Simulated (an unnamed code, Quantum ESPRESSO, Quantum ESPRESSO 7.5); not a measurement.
# The work function of Sr(100), 5 layers, one monolayer of Mg on top sites, level by level

How much energy does it take to lift an electron out of Sr(100), 5 layers, one monolayer of Mg on top sites, and how far do the settings matter?

Program: Quantum ESPRESSO 7.5. Level of theory: plane-wave DFT, PBE, GBRV ultrasoft pseudopotentials (geometry and cross-check by the unnamed code with PAW datasets; geometry under PBE). Results are calculated unless marked as measured.

## Step 1: Starting point

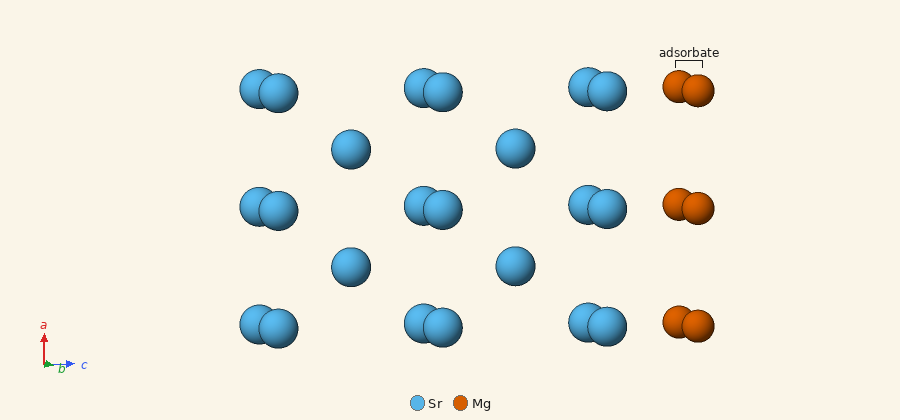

The starting structure, seen from the side, with the c axis across the page (strontium blue, magnesium orange). 2×1×1 cells are drawn. Some periodic images of atoms are drawn too.

The cell holds 6 atoms: 5 Sr and 1 Mg. Its edges and angles: a = 4.299 Å, b = 4.299 Å, c = 31.160 Å, α = 90.0°, β = 90.0°, γ = 90.0°. It derives from Sr. Vacuum lies along c.

## Step 2: Relaxation with the unnamed code

The geometry comes first, from a plane-wave PAW code, so that the later runs on this slab share one structure.

input.yaml reads:

```yaml
crystal:
  lattice:
    - [4.2992092296, 0.0, 0.0]
    - [0.0, 4.2992092296, 0.0]
    - [0.0, 0.0, 31.16]
  atoms:
    - { symbol: Sr, position: [0.0, 0.0, 0.2663671374] }
    - { symbol: Sr, position: [0.5, 0.5, 0.363928113] }
    - { symbol: Sr, position: [0.0, 0.0, 0.4614890886] }
    - { symbol: Sr, position: [0.5, 0.5, 0.5590500642] }
    - { symbol: Sr, position: [0.0, 0.0, 0.6566110398] }
    - { symbol: Mg, position: [0.0, 0.0, 0.7644415918] }
kpoints:
  mp_grid: { grid: [6, 6, 1] }
hamiltonian:
  xc: pbe
scf:
  occupations: { method: fermi_dirac, width: 0.1 }
  convergence: { dr2_threshold: 1.0e-08 }
efield:
  axis: 3
  dipole_correction: true
  ramp_position: 0.97
  ramp_width: 0.04
relax:
  f_tol: 0.01
  constraints: [{ sites: [0, 1, 2] }]
output:
  write_potential: true
  write_density: true
  volumetric_format: npy
```

The run is started by

```console
$ dft run input.yaml --threads 4 --pin off --max-ram 8192MiB --backend cpu --events-out ev --progress --plain --runs-dir out
```

Numbers of over 12 decimals in the logs are rounded to 6 here.

The program printed:

```text
Engine: dft, aarch64-unknown-linux-gnu
Pseudopotentials: kind: paw
Pseudopotential: Sr, paw, valence charge 10, recommended cutoff 420 eV (normal), Sr.paw
Pseudopotential: Mg, paw, valence charge 10, recommended cutoff 420 eV (normal), Mg.paw
Functional definition: PBE
  parameter kappa = 0.804
  parameter beta = 0.066725
  exchange = pbe_x(kappa = kappa, mu = beta*pi^2/3)
  correlation = pbe_c(beta = beta)
Crystal: 6 atoms, lattice volume = 575.937 Å³
Basis set: ecut = 420 eV, 11209 PW (Γ), exchange–correlation on 60×60×432 points (8 copies of the dense FFT grid, shifted against one another)
Bands: 36, of which v1, the nominal top of the filled ones, is band 30 counted from 1 (29 counted from 0)
Symmetry: 8 space group operations
Space group: P4mm (ITA 99), of the structure as read, at distance tolerance 8.3e-5 Å
k-points: 10 of 36
Non-local potential: Sr, projectors of the file, l = 0: 3, l = 1: 2, l = 2: 2
Non-local potential: Mg, projectors of the file, l = 0: 3, l = 1: 2, l = 2: 1
PAW form: soft (Blöchl's): semilocal exchange-correlation on the pseudo side does not see the compensation charge
PAW one-centre angular grid: Sr, 110 points (default); XC on 64 Gauss nodes
PAW one-centre angular grid: Mg, 110 points (default); XC on 64 Gauss nodes
Initial density: superposition of atomic densities (neutral atoms: chi_scale 0, normalization atom), corrected by the library's trained network
Initial wavefunctions: pseudopotential atomic-orbital guess
Functional: x = pbe(κ = 0.804, μ = 0.219515), c = pbe(β = 0.066725)
SCF iter   1: F=—  HF=-19643.407863 eV  |F-HF|=—  |Δ(HF+E_count)|=         —  Δρ=3.81e-3  dr2=7.43e0  ethr=1.77e-3  p=-0.017 e·Å  D=-5.22e-3 V/Å  ΔV_dip=0.16 eV  dr2_dipole=1.22e0  V_vac-E_F(+/−)=2.45/2.29 eV  ⟨swp⟩=14.5  Hψ=5303  notcnv=0
efield: sawtooth ramp at fractional position 0.9700 (set: `efield.ramp_position`, or a place that a band, a saddle search or an elastic batch's reference lends), width 0.0400; the density the first Hamiltonian is built on has a dipole p = -0.017 e·Å; the dipole correction subtracts the counter field D = -5.22e-3 V/Å, which shifts the + side's vacuum level by +0.16 eV against the − side's; the planar-averaged density in the ramp window peaks in size at 7.9e-5 e/Å³
automatic band count: the SCF goes on with 42 bands, as 36 were too few: the levels above may hold too much charge
preconditioner: auto → LDOS  [metal: Δε(μ)=0.049 eV  Ē_g=2.444 eV  σ=0.100 eV  W_gap=0.12  n_scr=62 (ndim 8)  ℏωp=5.4 eV  f_vac=0.363  D(μ)=7.63/eV (n_scr^D=34)  β→1.0]
SCF iter   2: F=—  HF=-19643.202082 eV  |F-HF|=—  |Δ(HF+E_count)|=   2.06e-1  Δρ=1.29e-3  dr2=8.59e-2  ethr=1.77e-3  p=-0.038 e·Å  D=-1.20e-2 V/Å  ΔV_dip=0.38 eV  dr2_dipole=7.55e-2  V_vac-E_F(+/−)=2.96/2.58 eV  ⟨swp⟩=3.2  Hψ=563  notcnv=0
SCF iter   3: F=—  HF=-19643.199913 eV  |F-HF|=—  |Δ(HF+E_count)|=   2.17e-3  Δρ=6.47e-4  dr2=1.74e-2  ethr=1.43e-4  p=-0.052 e·Å  D=-1.65e-2 V/Å  ΔV_dip=0.51 eV  dr2_dipole=9.79e-5  V_vac-E_F(+/−)=3.03/2.52 eV  ⟨swp⟩=2.4  Hψ=655  notcnv=0
SCF iter   4: F=—  HF=-19643.199207 eV  |F-HF|=—  |Δ(HF+E_count)|=   7.05e-4  Δρ=2.10e-4  dr2=1.02e-3  ethr=2.90e-5  p=-0.055 e·Å  D=-1.73e-2 V/Å  ΔV_dip=0.54 eV  dr2_dipole=5.16e-4  V_vac-E_F(+/−)=3.08/2.54 eV  ⟨swp⟩=2.3  Hψ=630  notcnv=0
SCF iter   5: F=—  HF=-19643.199170 eV  |F-HF|=—  |Δ(HF+E_count)|=   3.77e-5  Δρ=5.88e-5  dr2=8.03e-5  ethr=1.70e-6  p=-0.057 e·Å  D=-1.78e-2 V/Å  ΔV_dip=0.55 eV  dr2_dipole=5.32e-5  V_vac-E_F(+/−)=3.09/2.54 eV  ⟨swp⟩=2.0  Hψ=607  notcnv=0
SCF iter   6: F=—  HF=-19643.199132 eV  |F-HF|=—  |Δ(HF+E_count)|=   3.81e-5  Δρ=2.67e-5  dr2=3.28e-5  ethr=1.34e-7  p=-0.056 e·Å  D=-1.76e-2 V/Å  ΔV_dip=0.55 eV  dr2_dipole=8.06e-6  V_vac-E_F(+/−)=3.09/2.54 eV  ⟨swp⟩=2.0  Hψ=664  notcnv=0
SCF iter   7: F=—  HF=-19643.199146 eV  |F-HF|=—  |Δ(HF+E_count)|=   1.43e-5  Δρ=5.02e-6  dr2=3.65e-6  ethr=5.46e-8  p=-0.056 e·Å  D=-1.77e-2 V/Å  ΔV_dip=0.55 eV  dr2_dipole=3.78e-6  V_vac-E_F(+/−)=3.09/2.54 eV  ⟨swp⟩=1.5  Hψ=433  notcnv=0
SCF iter   8: F=—  HF=-19643.199212 eV  |F-HF|=—  |Δ(HF+E_count)|=   6.61e-5  Δρ=1.94e-6  dr2=2.00e-7  ethr=6.08e-9  p=-0.056 e·Å  D=-1.76e-2 V/Å  ΔV_dip=0.55 eV  dr2_dipole=2.44e-8  V_vac-E_F(+/−)=3.09/2.54 eV  ⟨swp⟩=1.5  Hψ=464  notcnv=0
SCF iter   9: F=—  HF=-19643.199212 eV  |F-HF|=—  |Δ(HF+E_count)|=   9.23e-9  Δρ=6.32e-7  dr2=2.38e-8  ethr=3.33e-10  p=-0.056 e·Å  D=-1.76e-2 V/Å  ΔV_dip=0.55 eV  dr2_dipole=7.90e-9  V_vac-E_F(+/−)=3.09/2.54 eV  ⟨swp⟩=2.1  Hψ=578  notcnv=0
SCF iter  10: F=-19643.199212 eV  HF=-19643.199212 eV  |F-HF|=2.26e-10  |Δ(HF+E_count)|=  2.62e-10  Δρ=2.20e-7  dr2=4.26e-10  ethr=1.67e-11  p=-0.056 e·Å  D=-1.77e-2 V/Å  ΔV_dip=0.55 eV  dr2_dipole=6.23e-12  V_vac-E_F(+/−)=3.09/2.54 eV  ⟨swp⟩=9.5  Hψ=2923  notcnv=0
SCF 1 converged in 10 iterations: F = -19643.199212 eV  dr2 = 4.26e-10
  greatest PAW one-centre occupation: 1.000 electrons in one spin orbital (limit 2), on the Mg atom at site 5 (counted from 0), in its partial waves of l = 0
relax step   1: F+E_penalty+E_count = -19643.19921200 eV  Δ(F+E_penalty+E_count) = +0.000e0 eV  max|allowed force component| = 2.600e-1 eV/Å  Δτ_max = 0.0000 Å  (10 SCF iters, accepted)
Bands: 42, of which v1, the nominal top of the filled ones, is band 30 counted from 1 (29 counted from 0)
Initial density: handed on by an earlier stage of this run
Initial wavefunctions: those handed on with the density
iter 1 solved again at ethr=1.02e-5 eV; its pass at ethr=3.10e-3 eV (dr2=6.13e-3 eV) is discarded
SCF iter   1: F=—  HF=-19643.209588 eV  |F-HF|=—  |Δ(HF+E_count)|=         —  Δρ=1.97e-4  dr2=5.11e-3  ethr=1.02e-5  p=-0.056 e·Å  D=-1.77e-2 V/Å  ΔV_dip=0.55 eV  dr2_dipole=7.62e-4  V_vac-E_F(+/−)=3.09/2.54 eV  ⟨swp⟩=2.5  Hψ=1328  notcnv=0
efield: sawtooth ramp at fractional position 0.9700 (set: `efield.ramp_position`, or a place that a band, a saddle search or an elastic batch's reference lends), width 0.0400; the density the first Hamiltonian is built on has a dipole p = -0.056 e·Å; the dipole correction subtracts the counter field D = -1.77e-2 V/Å, which shifts the + side's vacuum level by +0.55 eV against the − side's; the planar-averaged density in the ramp window peaks in size at 2.9e-6 e/Å³
preconditioner: auto → LDOS  [metal: Δε(μ)=0.054 eV  Ē_g=2.428 eV  σ=0.100 eV  W_gap=0.13  n_scr=62 (ndim 8)  ℏωp=5.4 eV  f_vac=0.362  D(μ)=7.43/eV (n_scr^D=34)  β→1.0]
[...]
SCF iter   3: F=—  HF=-19643.223779 eV  |F-HF|=—  |Δ(HF+E_count)|=   1.98e-3  Δρ=1.08e-4  dr2=4.12e-3  ethr=8.90e-5  p=-0.058 e·Å  D=-1.81e-2 V/Å  ΔV_dip=0.56 eV  dr2_dipole=3.45e-3  V_vac-E_F(+/−)=3.11/2.54 eV  ⟨swp⟩=1.5  Hψ=427  notcnv=0
SCF iter   4: F=—  HF=-19643.223822 eV  |F-HF|=—  |Δ(HF+E_count)|=   4.26e-5  Δρ=6.57e-5  dr2=5.15e-4  ethr=6.87e-6  p=-0.059 e·Å  D=-1.86e-2 V/Å  ΔV_dip=0.58 eV  dr2_dipole=2.23e-4  V_vac-E_F(+/−)=3.12/2.54 eV  ⟨swp⟩=1.4  Hψ=425  notcnv=0
SCF iter   5: F=—  HF=-19643.223829 eV  |F-HF|=—  |Δ(HF+E_count)|=   6.69e-6  Δρ=1.85e-5  dr2=1.11e-4  ethr=8.59e-7  p=-0.059 e·Å  D=-1.86e-2 V/Å  ΔV_dip=0.58 eV  dr2_dipole=7.39e-5  V_vac-E_F(+/−)=3.12/2.54 eV  ⟨swp⟩=2.0  Hψ=471  notcnv=0
SCF iter   6: F=—  HF=-19643.223825 eV  |F-HF|=—  |Δ(HF+E_count)|=   3.45e-6  Δρ=1.02e-5  dr2=6.95e-6  ethr=1.84e-7  p=-0.059 e·Å  D=-1.86e-2 V/Å  ΔV_dip=0.58 eV  dr2_dipole=4.18e-6  V_vac-E_F(+/−)=3.12/2.54 eV  ⟨swp⟩=1.2  Hψ=424  notcnv=0
SCF iter   7: F=—  HF=-19643.223882 eV  |F-HF|=—  |Δ(HF+E_count)|=   5.68e-5  Δρ=2.08e-6  dr2=7.69e-7  ethr=1.16e-8  p=-0.059 e·Å  D=-1.86e-2 V/Å  ΔV_dip=0.58 eV  dr2_dipole=4.93e-7  V_vac-E_F(+/−)=3.12/2.54 eV  ⟨swp⟩=2.0  Hψ=689  notcnv=0
SCF iter   8: F=—  HF=-19643.223882 eV  |F-HF|=—  |Δ(HF+E_count)|=   1.15e-8  Δρ=6.54e-7  dr2=1.26e-7  ethr=1.28e-9  p=-0.059 e·Å  D=-1.86e-2 V/Å  ΔV_dip=0.58 eV  dr2_dipole=8.17e-8  V_vac-E_F(+/−)=3.12/2.54 eV  ⟨swp⟩=1.6  Hψ=431  notcnv=0
SCF iter   9: F=-19643.223882 eV  HF=-19643.223882 eV  |F-HF|=9.74e-9  |Δ(HF+E_count)|=   1.54e-9  Δρ=1.95e-7  dr2=5.96e-9  ethr=1.67e-11  p=-0.059 e·Å  D=-1.86e-2 V/Å  ΔV_dip=0.58 eV  dr2_dipole=4.07e-9  V_vac-E_F(+/−)=3.12/2.54 eV  ⟨swp⟩=9.7  Hψ=3233  notcnv=0
SCF 3 converged in 9 iterations: F = -19643.223882 eV  dr2 = 5.96e-9
relax step   3: F+E_penalty+E_count = -19643.22388198 eV  Δ(F+E_penalty+E_count) = -1.453e-2 eV  max|allowed force component| = 1.751e-2 eV/Å  Δτ_max = 0.1106 Å  (9 SCF iters, accepted)
SCF iter   1: F=—  HF=-19643.223907 eV  |F-HF|=—  |Δ(HF+E_count)|=         —  Δρ=1.19e-4  dr2=1.91e-3  ethr=4.75e-5  p=-0.059 e·Å  D=-1.86e-2 V/Å  ΔV_dip=0.58 eV  dr2_dipole=2.99e-4  V_vac-E_F(+/−)=3.12/2.54 eV  ⟨swp⟩=3.0  Hψ=840  notcnv=0
efield: sawtooth ramp at fractional position 0.9700 (set: `efield.ramp_position`, or a place that a band, a saddle search or an elastic batch's reference lends), width 0.0400; the density the first Hamiltonian is built on has a dipole p = -0.059 e·Å; the dipole correction subtracts the counter field D = -1.86e-2 V/Å, which shifts the + side's vacuum level by +0.58 eV against the − side's; the planar-averaged density in the ramp window peaks in size at 4.7e-6 e/Å³
preconditioner: auto → LDOS  [metal: Δε(μ)=0.054 eV  Ē_g=2.423 eV  σ=0.100 eV  W_gap=0.13  n_scr=62 (ndim 8)  ℏωp=5.4 eV  f_vac=0.358  D(μ)=7.44/eV (n_scr^D=34)  β→1.0]
SCF iter   2: F=—  HF=-19643.223973 eV  |F-HF|=—  |Δ(HF+E_count)|=   6.57e-5  Δρ=3.29e-5  dr2=1.72e-4  ethr=3.18e-6  p=-0.059 e·Å  D=-1.86e-2 V/Å  ΔV_dip=0.58 eV  dr2_dipole=7.53e-5  V_vac-E_F(+/−)=3.12/2.54 eV  ⟨swp⟩=2.0  Hψ=534  notcnv=0
SCF iter   3: F=—  HF=-19643.223981 eV  |F-HF|=—  |Δ(HF+E_count)|=   7.88e-6  Δρ=1.29e-5  dr2=5.42e-6  ethr=2.87e-7  p=-0.059 e·Å  D=-1.85e-2 V/Å  ΔV_dip=0.58 eV  dr2_dipole=1.87e-6  V_vac-E_F(+/−)=3.12/2.54 eV  ⟨swp⟩=1.7  Hψ=442  notcnv=0
SCF iter   4: F=—  HF=-19643.224006 eV  |F-HF|=—  |Δ(HF+E_count)|=   2.55e-5  Δρ=8.06e-6  dr2=5.85e-7  ethr=9.03e-9  p=-0.059 e·Å  D=-1.85e-2 V/Å  ΔV_dip=0.58 eV  dr2_dipole=5.25e-9  V_vac-E_F(+/−)=3.12/2.54 eV  ⟨swp⟩=2.6  Hψ=561  notcnv=0
SCF iter   5: F=—  HF=-19643.224006 eV  |F-HF|=—  |Δ(HF+E_count)|=   7.11e-8  Δρ=1.89e-6  dr2=2.03e-7  ethr=9.75e-10  p=-0.059 e·Å  D=-1.85e-2 V/Å  ΔV_dip=0.58 eV  dr2_dipole=1.01e-7  V_vac-E_F(+/−)=3.12/2.54 eV  ⟨swp⟩=2.1  Hψ=689  notcnv=0
SCF iter   6: F=-19643.224006 eV  HF=-19643.224006 eV  |F-HF|=2.80e-9  |Δ(HF+E_count)|=   3.47e-9  Δρ=5.70e-7  dr2=5.20e-9  ethr=1.67e-11  p=-0.059 e·Å  D=-1.85e-2 V/Å  ΔV_dip=0.58 eV  dr2_dipole=9.07e-11  V_vac-E_F(+/−)=3.12/2.54 eV  ⟨swp⟩=9.8  Hψ=3173  notcnv=0
SCF 4 converged in 6 iterations: F = -19643.224006 eV  dr2 = 5.20e-9
relax step   4: F+E_penalty+E_count = -19643.22400601 eV  Δ(F+E_penalty+E_count) = -1.240e-4 eV  max|allowed force component| = 3.170e-3 eV/Å  Δτ_max = 0.0195 Å  (6 SCF iters, accepted)
NSCF: frozen V_eff on 10 k-points
the search or the solves at the SCF's close seem to have found levels that the self-consistency loop had missed (the run counts 1). By its estimate they hold 3.46e-12 electrons. The energies and the density leave them out; if the run goes on with those levels, later outputs use occupations computed again with them
WARN: The output density's exchange-correlation potential varies sharply where the density is thin. Do not read a vacuum level from v_tot or v_xc, or from such a field of the output density. On a cell that repeats whose density bears no net charge and no dipole along the vacuum's axis use v_es (v_loc + v_h of the components); under efield.dipole_correction with no amplitude use v_es + v_field, which holds any externa [...]
SCF converged after 6 iterations
Free energy (F): -19643.224006 eV
Harris-Foulkes:  -19643.224006 eV  (|F-HF|=2.80e-9)
Internal energy: -19642.979355 eV  (E = F + TS)
E sigma→0 (E₀):  -19643.101680 eV
Entropy (-TS):   -0.244651 eV (-40.775 meV/atom)
Fermi energy:    1.370341 eV
Dipole field:    D = -0.018535 V/Å  (p = -0.058992 e·Å, saw-weighted, corrected)
Work function:   Φ+ = 3.1162 eV   Φ− = 2.5387 eV
Levels:          The Fermi level and band energies are counted from a zero that moves with the ramp; work functions are not
--- Per-component energies (eV) ---
  E_band       = -1277.623438
  E_kinetic    = 1276.920085
  E_local      = -21262.036734  (includes V_loc(G=0)·N_el)
  E_nonlocal   = 1111.456557
  E_hartree    = 9328.692333
  E_xc         = -880.613881
  E_vxc        = -827.630901  (∫ρ·V_xc dr)
  E_paw        = -13767.350294  (= ΣΔE_a)
  E_vpaw       = -234.487677  (= ΣTr[D̂ρ^β])
  E_aug_tail   = -0.000009  (compensation charges beyond the density's cutoff)
  E_efield     = 0.000547  (sawtooth field / dipole correction)
  E_vefield    = 0.769445  (∫n·V_field dr)
  E_ewald      = 4549.952040
  E_smearing   = -0.244651  (= −TS)
  E_closure    = -0.000000  (closes the sum)
  Σ components = -19643.224006   (vs F -19643.224006, Δ=0.00e0)
--- Forces (eV/Å), atoms counted from 1 ---
  atom   1  Sr    -0.00000000     0.00000000     0.07890789
  atom   2  Sr    -0.00000000     0.00000000    -0.05240040
  atom   3  Sr    -0.00000000     0.00000000    -0.02928449
  atom   4  Sr     0.00000000     0.00000000     0.00212178
  atom   5  Sr     0.00000000     0.00000000    -0.00250485
  atom   6  Mg     0.00000000     0.00000000     0.00317045
  max |Σ_I F_I| component: 1.04e-5 eV/Å
--- Band table (eV; the first three rows and the last of 10) ---
  k-point 0: bands = [... 26 lower, -1.4919, -0.8646, -0.0905, 0.5580, 1.7270, 1.8153, 1.8249, 2.0281, ... 8 higher]
  k-point 1: bands = [... 26 lower, -1.2468, -0.6233, 0.1471, 0.8061, 1.7735, 1.8648, 1.9436, 1.9970, ... 8 higher]
  k-point 2: bands = [... 26 lower, -0.5721, -0.0130, 0.6713, 1.2063, 1.4288, 1.5372, 1.8220, 1.9776, ... 8 higher]
  k-point 9: bands = [... 26 lower, 0.9632, 1.2380, 1.3019, 1.5032, 1.7731, 1.7731, 1.8496, 1.8496, ... 8 higher]
--- Relaxed structure (4 steps of the walk, 4 accepted, 0 SCFs on fresh bases) ---
  F+E_penalty+E_count = -19643.22400601 eV   max|allowed force component| = 3.170e-3 eV/Å
  atoms:
    - { symbol: Sr, position: [0.0, 0.0, 0.2663671374] }
    - { symbol: Sr, position: [0.5, 0.5, 0.363928113] }
    - { symbol: Sr, position: [0.0, 0.0, 0.4614890886] }
    - { symbol: Sr, position: [0.5, 0.5, 0.557797] }
    - { symbol: Sr, position: [0, 0.0, 0.654430] }
    - { symbol: Mg, position: [0, 0.0, 0.769028] }
```

It took 16 s on 4 threads of Arm Neoverse V2, shared host; peak memory 0.9 GiB; 63 s of CPU time.

Step by step:

```tsv
step	energy less that of the first step (eV)	largest force component (eV/Å)
1	0.0000	0.2600
2	-0.0101	0.1921
3	-0.0247	0.0175
4	-0.0248	0.0032
```

Forces are held to the 8 operations that the run works with; a distortion that breaks them can't arise in this run.

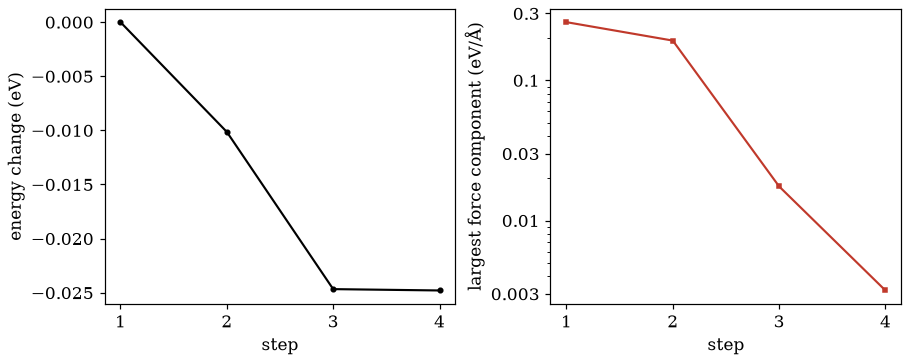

Energy and largest force along the relaxation.

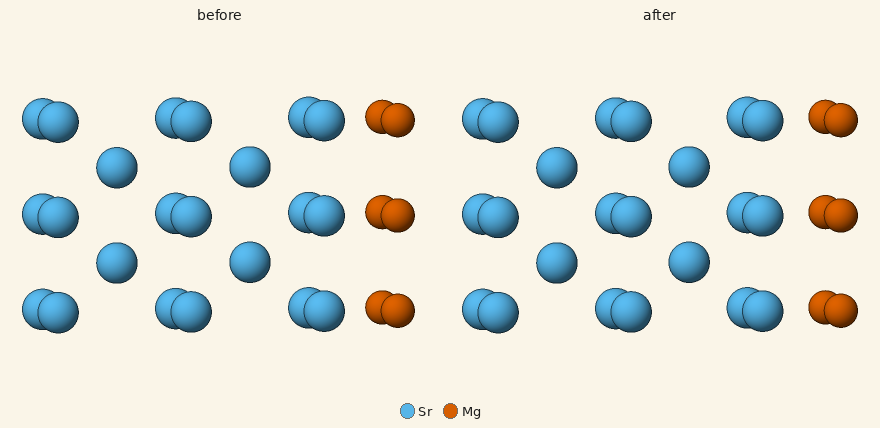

Before and after, at one scale.

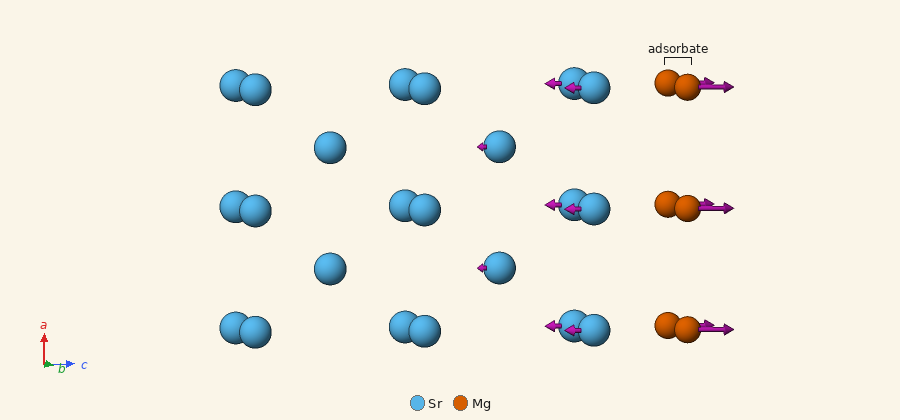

Displacements in the relaxation, exaggerated; the longest in the cell stands for 0.14 Å. 2×1×1 cells are drawn. Some periodic images of atoms are drawn too.

The atoms that moved most (Å):

```tsv
atom	dx	dy	dz	length
Mg6	0.000	0.000	0.143	0.143
Sr5	0.000	0.000	-0.068	0.068
Sr4	0.000	0.000	-0.039	0.039
```

Final coordinates:

```cif
data_structure
_symmetry_space_group_name_H-M 'P 1'
_symmetry_Int_Tables_number 1
_cell_length_a 4.2992
_cell_length_b 4.2992
_cell_length_c 31.1600
_cell_angle_alpha 90.000
_cell_angle_beta 90.000
_cell_angle_gamma 90.000
_cell_volume 575.94
loop_
_atom_site_label
_atom_site_type_symbol
_atom_site_fract_x
_atom_site_fract_y
_atom_site_fract_z
_atom_site_occupancy
Sr1 Sr 0.00000 0.00000 0.26637 1
Sr2 Sr 0.50000 0.50000 0.36393 1
Sr3 Sr 0.00000 0.00000 0.46149 1
Sr4 Sr 0.50000 0.50000 0.55780 1
Sr5 Sr 0.00000 0.00000 0.65443 1
Mg6 Mg 0.00000 0.00000 0.76903 1
```

The relaxation lowers the energy by 4 meV an atom. Held were the atoms numbered 1, 2 and 3; the forces quoted are those on the free ones.

Numbers from this step:

| Item | Value |
| --- | --- |
| free energy | -19643.2240 eV |
| energy at zero smearing | -19643.1017 eV |
| smearing term TS | 0.2447 eV |
| Fermi energy | 1.370 eV |
| symmetry operations | 8 |
| work function of the upper face | 3.116 eV |
| work function of the lower face | 2.539 eV |
| dipole along the normal | -0.05899 e·Å |

(Continued in part 2 of 5.)

[Logs are printed without paths, hosts, clocks, repeated set-up lines and the standing remarks that a program may print on its own settings, such as how far it seeks lower states.]

[Hosts, paths, dates, database ids (printed as entryN), source tags and the programs' standing remarks are cut or masked in the printed files.]

[Maps of the electrostatic potential energy from the unnamed code leave out the sawtooth potential of an applied field or a dipole correction, so their vacuum need not be flat; planar profiles and work functions include it.]
